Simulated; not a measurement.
# Simulated STM of Au(111)-c(4x2)-Si surface alloy, part 2 of 3

Aim: Tersoff-Hamann images and vacuum spectra of Au(111)-c(4x2)-Si surface alloy.

Plane-wave DFT, r2SCAN, built-in PAW (the session's first sound run).

So far, work function, upper face (eV): step 2 (relaxing the slab) 5.21.

### 3. Band densities for the images

This step: plane-wave DFT, r2SCAN, built-in PAW; Tersoff-Hamann images.

In the Tersoff-Hamann model the current follows the density of the states between the Fermi level and the bias, at the tip's place. That density is a faint tail, so the mesh is dense, empty bands are added and converged tightly, and narrow windows give the spectrum.

input.yaml

```yaml
crystal:
  lattice:
    - [5.7699913345, 0.0, 0.0]
    - [0.0, 4.9969590753, 0.0]
    - [0.0, 0.0, 24.3667672949]
  atoms:
    - { symbol: Au, position: [0.0, 0.0, 0.3488357687] }
    - { symbol: Au, position: [0.25, 0.5, 0.3488357687] }
    - { symbol: Au, position: [0.5, 0.0, 0.3488357687] }
    - { symbol: Au, position: [0.75, 0.5, 0.3488357687] }
    - { symbol: Au, position: [0.0, 0.66666667, 0.4455079727] }
    - { symbol: Au, position: [0.25, 0.16666667, 0.4455079727] }
    - { symbol: Au, position: [0.5, 0.66666667, 0.4455079727] }
    - { symbol: Au, position: [0.75, 0.16666667, 0.4455079727] }
    - { symbol: Au, position: [-0.0006943455, 0.3350461713, 0.5430294259] }
    - { symbol: Au, position: [0.25, 0.8398259483, 0.5430621907] }
    - { symbol: Au, position: [0.5006943455, 0.3350461713, 0.5430294259] }
    - { symbol: Au, position: [0.75, 0.8246278685, 0.5535598125] }
    - { symbol: Au, position: [0.0033760716, 0.0511324421, 0.6481397934] }
    - { symbol: Au, position: [0.25, 0.5597671638, 0.6464815013] }
    - { symbol: Au, position: [0.4966239284, 0.0511324421, 0.6481397934] }
    - { symbol: Si, position: [0.75, 0.4597976791, 0.6323283137] }
kpoints:
  mp_grid: { grid: [10, 12, 1] }
hamiltonian:
  xc: r2scan
scf:
  occupations: { method: fermi_dirac, width: 0.05 }
  convergence: { dr2_threshold: 1.0e-09 }
  n_extra_bands: 31
efield:
  axis: 3
  dipole_correction: true
  ramp_position: 0.97
  ramp_width: 0.06
output:
  band_densities:
    - { e_range: [-0.3, 0] }
    - { e_range: [-1.0, 0] }
    - { e_range: [-2.0, 0] }
    - { e_range: [0, 0.3] }
    - { e_range: [0, 1.0] }
    - { e_range: [0, 2.0] }
    - { e_range: [-2.0, -1.8] }
    - { e_range: [-1.8, -1.6] }
    - { e_range: [-1.6, -1.4] }
    - { e_range: [-1.4, -1.2] }
    - { e_range: [-1.2, -1.0] }
    - { e_range: [-1.0, -0.8] }
    - { e_range: [-0.8, -0.6] }
    - { e_range: [-0.6, -0.4] }
    - { e_range: [-0.4, -0.2] }
    - { e_range: [-0.2, 0.0] }
    - { e_range: [0.0, 0.2] }
    - { e_range: [0.2, 0.4] }
    - { e_range: [0.4, 0.6] }
    - { e_range: [0.6, 0.8] }
    - { e_range: [0.8, 1.0] }
    - { e_range: [1.0, 1.2] }
    - { e_range: [1.2, 1.4] }
    - { e_range: [1.4, 1.6] }
    - { e_range: [1.6, 1.8] }
    - { e_range: [1.8, 2.0] }
  band_residual_tolerance: 0.0001
  dos: { projected: true, e_range: [-5, 4] }
  write_potential: true
  write_density: true
  volumetric_format: npy
```

On the command line:

```
$ dft run input.yaml --threads 4 --pin off --max-ram 12288MiB --backend cpu --events-out ev --progress --plain --runs-dir out
```

Numbers of over 12 decimals in the logs are rounded to 6 here.

Output:

```text
[...]
Crystal: 16 atoms, lattice volume = 702.553 Å³
Basis set: ecut = 500 eV, 17771 PW (Γ), exchange–correlation on 180×160×720 points (64 copies of the dense FFT grid, shifted against one another)
Bands: 176, of which v1, the nominal top of the filled ones, is band 145 counted from 1 (144 counted from 0)
Symmetry: 2 space group operations
[...]
k-points: 42 of 120 (time reversal used)
[...]
SCF iter   1: F=—  HF=-198088.128210 eV  |F-HF|=—  |Δ(HF+E_count)|=         —  Δρ=9.19e-3  dr2=9.34e-1  dr2_τ=6.57e-2  ethr=1.77e-3  p=-0.018 e·Å  D=-4.68e-3 V/Å  ΔV_dip=0.11 eV  dr2_dipole=1.48e-4  V_vac-E_F(+/−)=5.10/4.99 eV  ⟨swp⟩=7.7  Hψ=30905  notcnv=0  defer=469
[...]
SCF iter  14: F=-198088.064093 eV  HF=-198088.064093 eV  |F-HF|=2.04e-10  |Δ(HF+E_count)|=  1.16e-10  Δρ=3.55e-8  dr2=1.71e-10  dr2_τ=9.29e-13  ethr=1.00e-12  p=-0.006 e·Å  D=-1.57e-3 V/Å  ΔV_dip=0.04 eV  dr2_dipole=4.26e-11  V_vac-E_F(+/−)=5.20/5.16 eV  ⟨swp⟩=8.8  Hψ=20860  notcnv=0
SCF 1 converged in 14 iterations: F = -198088.064093 eV  dr2 = 1.71e-10
[...]
SCF converged after 14 iterations
[...]
Free energy (F): -198088.064093 eV
[...]
Internal energy: -198088.020996 eV  (E = F + TS)
E sigma→0 (E₀):  -198088.042544 eV
Entropy (-TS):   -0.043097 eV (-2.694 meV/atom)
Fermi energy:    4.470744 eV
Dipole field:    D = -0.001570 V/Å  (p = -0.006095 e·Å, saw-weighted, corrected)
Work function:   Φ+ = 5.1999 eV   Φ− = 5.1616 eV
[...]
--- Band table (eV; the first three rows and the last of 42) ---
  k-point 0: bands = [... 141 lower, 4.0610, 4.3385, 4.5531, 4.6767, 4.8695, 5.2014, 5.6669, 5.9570, ... 27 higher]
  k-point 1: bands = [... 141 lower, 4.0503, 4.2858, 4.3684, 4.6261, 4.6663, 5.2084, 5.6401, 5.9894, ... 27 higher]
  k-point 2: bands = [... 141 lower, 3.4801, 4.0154, 4.3748, 4.6399, 4.6767, 4.9360, 5.6707, 5.9455, ... 27 higher]
  k-point 41: bands = [... 141 lower, 2.5753, 2.6060, 3.1631, 3.6412, 3.7314, 3.8098, 5.0585, 5.7288, ... 27 higher]
--- Band densities, each state counted as filled ---
  window                                       electrons  max residual (eV)  cut levels
  e_range: [-0.3, 0]                            1.350000             6.7e-7           0
  e_range: [-1, 0]                              4.900000             7.9e-7           0
  e_range: [-2, 0]                             11.216667             8.4e-7           0
  e_range: [0, 0.3]                             1.683333             1.7e-6           0
  e_range: [0, 1]                               5.183333             4.3e-6           0
  e_range: [0, 2]                               9.916667             7.4e-6           0
  e_range: [-2, -1.8]                           1.866667             8.4e-7           0
  e_range: [-1.8, -1.6]                         1.250000             6.8e-7           0
  e_range: [-1.6, -1.4]                         1.283333             7.1e-7           0
  e_range: [-1.4, -1.2]                         1.116667             7.1e-7           0
  e_range: [-1.2, -1]                           0.800000             7.5e-7           0
  e_range: [-1, -0.8]                           1.033333             7.9e-7           0
  e_range: [-0.8, -0.6]                         0.933333             7.1e-7           0
  e_range: [-0.6, -0.4]                         1.216667             7.5e-7           0
  e_range: [-0.4, -0.2]                         0.816667             6.5e-7           0
  e_range: [-0.2, 0]                            0.900000             6.7e-7           0
  e_range: [0, 0.2]                             1.300000             1.7e-6           0
  e_range: [0.2, 0.4]                           0.816667             1.6e-6           0
  e_range: [0.4, 0.6]                           1.166667             4.0e-6           0
  e_range: [0.6, 0.8]                           0.933333             4.3e-6           0
  e_range: [0.8, 1]                             0.966667             4.0e-6           0
  e_range: [1, 1.2]                             1.200000             5.0e-6           0
  e_range: [1.2, 1.4]                           0.700000             4.8e-6           0
  e_range: [1.4, 1.6]                           0.716667             4.8e-6           0
  e_range: [1.6, 1.8]                           1.266667             7.4e-6           0
  e_range: [1.8, 2]                             0.850000             5.1e-6           0
```

It took 5.5 min on 4 threads of Intel Xeon Platinum 8488C (Sapphire Rapids), shared host; peak memory 8.7 GiB.

The column dr2 measures how far the density is from self-consistency, as an energy; F and HF (Harris–Foulkes) agree once it is small.

Numbers from this step:

| Property | Result |
| --- | --- |
| energy at zero smearing | -198088.0425 eV |
| work function, upper face | 5.200 eV |
| work function, lower face | 5.162 eV |
| dipole along the normal | -0.006095 e·Å |
| decay constant at -0.3 V | 1.276 Å⁻¹ |
| decay constant at -1 V | 1.296 Å⁻¹ |
| decay constant at -2 V | 1.324 Å⁻¹ |
| decay constant at +0.3 V | 1.250 Å⁻¹ |
| decay constant at +1 V | 1.207 Å⁻¹ |
| decay constant at +2 V | 1.126 Å⁻¹ |
| step between the vacuum levels | 0.03825 eV |

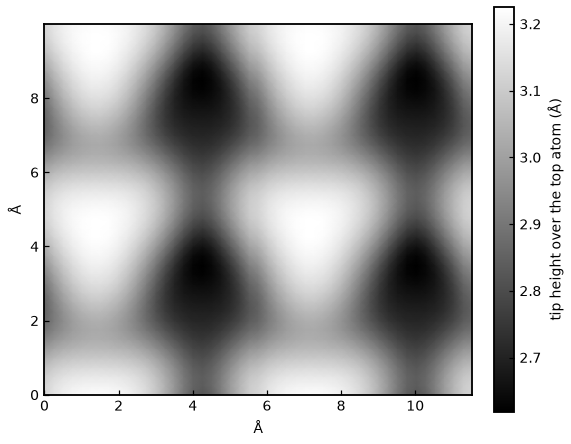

Tip height over the top atom over a1 and a2. Constant current at the density 6.183e-05 e/Å^3, sample bias +0.3 V. The cell is repeated, with its origin at the lower left corner.

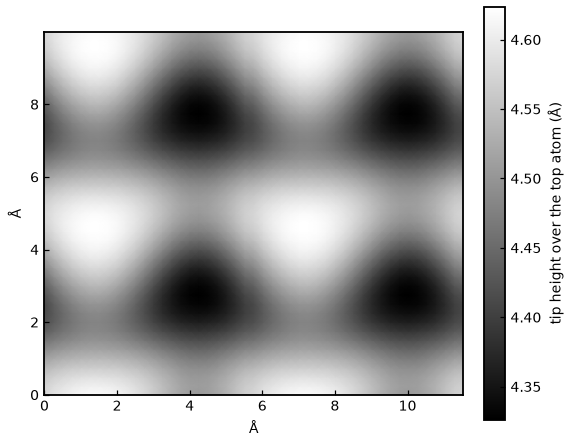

Tip height over the top atom over a1 and a2. Constant current at the density 1.015e-06 e/Å^3, sample bias -0.3 V. The cell is repeated, with its origin at the lower left corner.

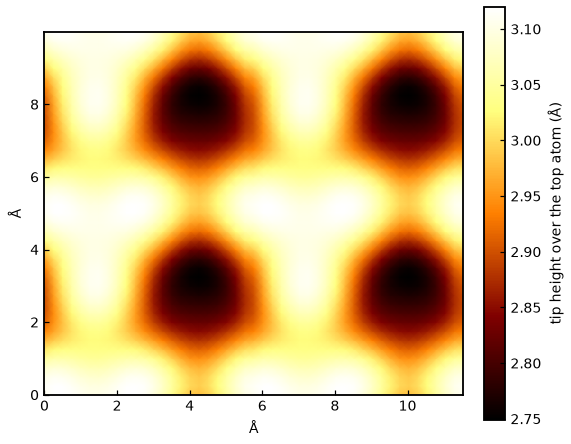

Tip height over the top atom over a1 and a2. Constant current at the density 2.877e-04 e/Å^3, sample bias -2 V. The cell is repeated, with its origin at the lower left corner.

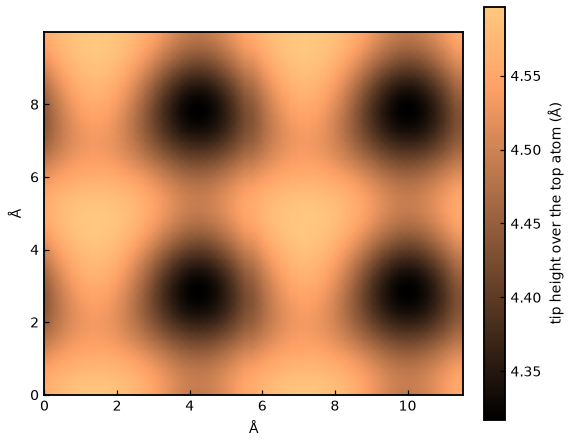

Tip height over the top atom over a1 and a2. Constant current at the density 5.485e-06 e/Å^3, sample bias -2 V. The cell is repeated, with its origin at the lower left corner.

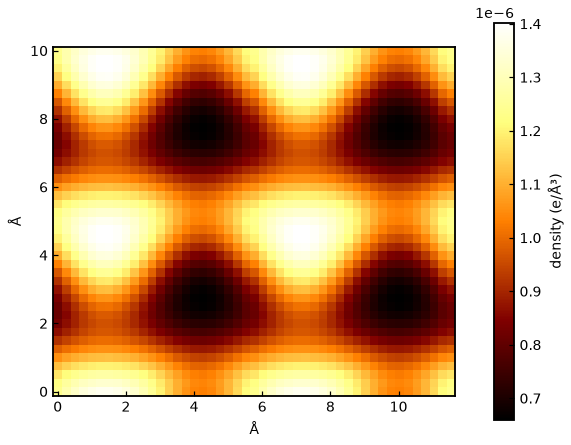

Density over a1 and a2. Constant height 4.5 Å over the top atom, sample bias -0.3 V. The cell is repeated, with its origin at the lower left corner.

Local density of states 4 A over the top atom against energy, zero at the Fermi level; values in e/(Å³ eV):

```csv
energy (eV),mean over the cell,over Si (atom 16),over Au (atom 13)
-1.90,4.4e-6,2.6e-6,5.1e-6
-1.70,4.4e-6,2.6e-6,5.1e-6
-1.50,1.2e-5,6.3e-6,1.4e-5
-1.30,1.1e-5,8.5e-6,1.3e-5
-1.10,7.8e-6,6.3e-6,9.1e-6
-0.90,1.2e-5,7.2e-6,1.3e-5
-0.70,9.8e-6,4.2e-6,1.2e-5
-0.50,2.0e-5,1.1e-5,2.5e-5
-0.30,9.6e-6,7.1e-6,1.2e-5
-0.10,1.2e-5,7.0e-6,1.6e-5
0.10,1.8e-5,1.1e-5,2.3e-5
0.30,1.4e-5,1.7e-6,1.7e-5
0.50,2.8e-5,1.5e-5,3.4e-5
0.70,2.1e-5,1.3e-5,2.8e-5
0.90,1.4e-5,1.2e-5,1.5e-5
1.10,3.0e-5,1.7e-5,3.8e-5
1.30,2.5e-5,1.4e-5,3.0e-5
1.50,2.1e-5,1.0e-5,2.4e-5
1.70,6.1e-5,4.1e-5,8.2e-5
1.90,2.6e-5,2.0e-5,3.0e-5
```

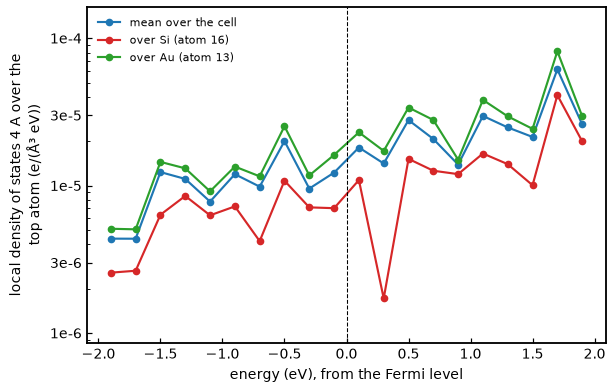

Local density of states 4 A over the top atom against energy.

States from 0 to 0.3 eV. Planar mean of the window's density against height over the top atom:

```csv
height over the top atom (Å),planar mean of the window's density (e/Å³)
1.50,0.00184
1.75,0.00111
2.00,6.5e-4
2.25,3.7e-4
2.50,2.1e-4
2.75,1.1e-4
3.00,6.2e-5
3.25,3.3e-5
3.50,1.8e-5
3.75,9.7e-6
4.00,5.2e-6
4.25,2.8e-6
4.50,1.5e-6
4.75,7.9e-7
5.00,4.2e-7
5.25,2.2e-7
5.50,1.2e-7
5.75,6.4e-8
6.00,3.4e-8
6.25,1.9e-8
6.50,1.0e-8
6.75,5.4e-9
7.00,3.0e-9
```

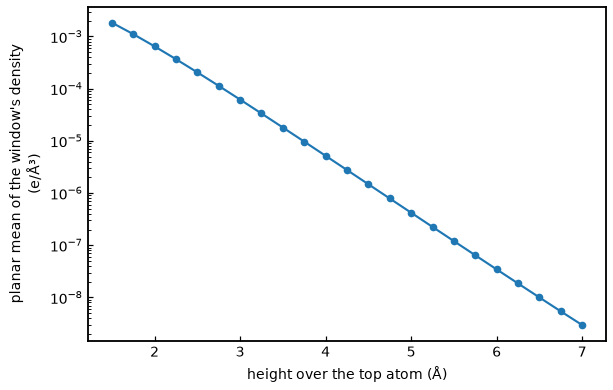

Planar mean of the window's density against height over the top atom.

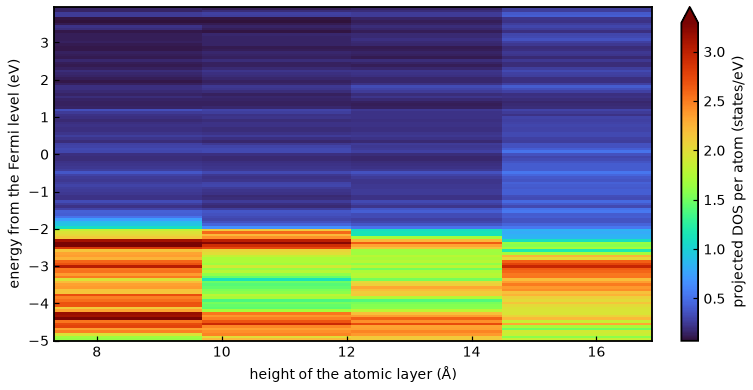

Projected DOS per atom over height of the atomic layer and energy from the Fermi level. Layers: Au4 Au4 Au4 SiAu3 from below.

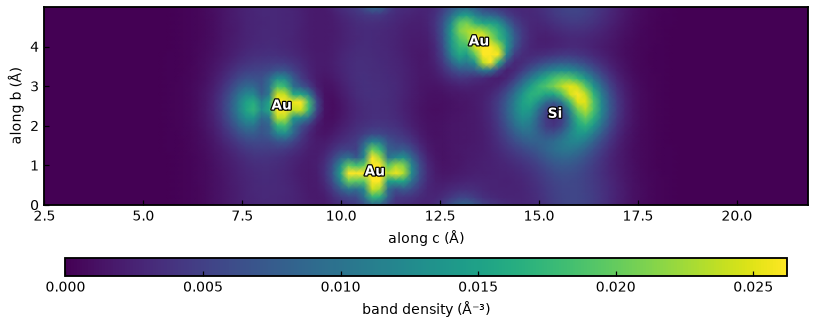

Band density in the cb plane at fractional x = 0.750, with atoms of Au and Si within 0.2 Å of it. The far vacuum is left out of the map.

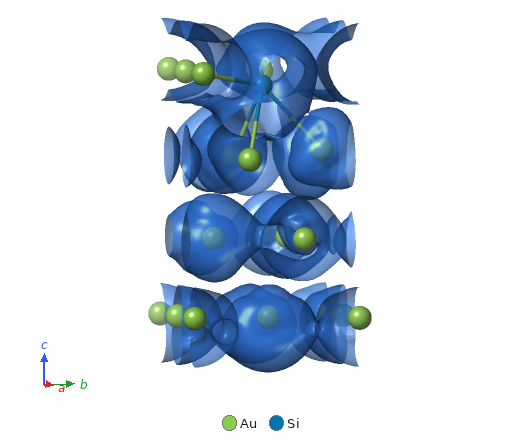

Surface of band density = 0.0032 Å⁻³, which holds about 70 % of the integral of its size. Bonds to atoms that aren't drawn are left out.

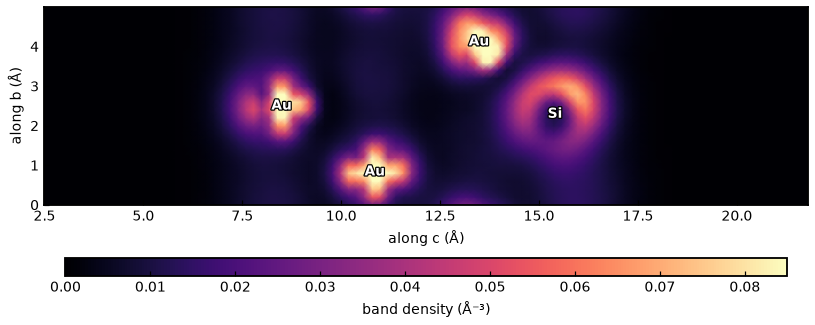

Band density in the cb plane at fractional x = 0.750, with atoms of Au and Si within 0.2 Å of it. The far vacuum is left out of the map.

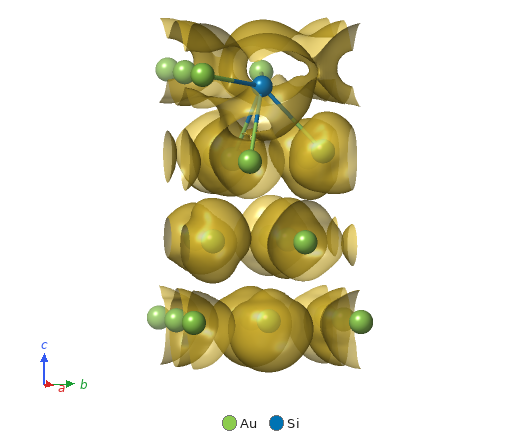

Surface of band density = 0.012 Å⁻³, which holds about 70 % of the integral of its size. Bonds to atoms that aren't drawn are left out.

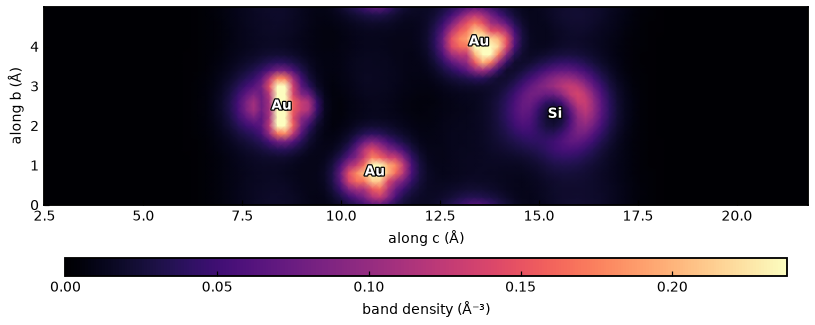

Band density in the cb plane at fractional x = 0.750, with atoms of Au and Si within 0.2 Å of it. The far vacuum is left out of the map.

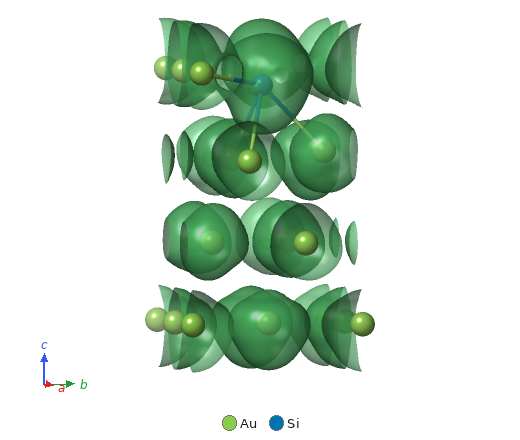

Surface of band density = 0.029 Å⁻³, which holds about 70 % of the integral of its size. Bonds to atoms that aren't drawn are left out.

By hand: a state at energy E under a flat barrier decays with κ = 0.512 √(barrier in eV) Å⁻¹. For the window at +0.3 V the mean barrier is 5.20 − (+0.15) = 5.05 eV, so κ = 1.15 Å⁻¹ for states at the zone centre; the fit gives 1.25 Å⁻¹. It is larger, as for states with momentum along the surface, which decay faster.

Over the biases and setpoints the corrugation runs from 0.28 to 0.61 Å.

[end of part 2 of 3]

[Logs are printed without paths, hosts, clocks, repeated set-up lines and the standing remarks that a program may print on its own settings, such as how far it seeks lower states.]

[Hosts, paths, dates, database ids (printed as entryN), source tags and the programs' standing remarks are cut or masked in the printed files.]
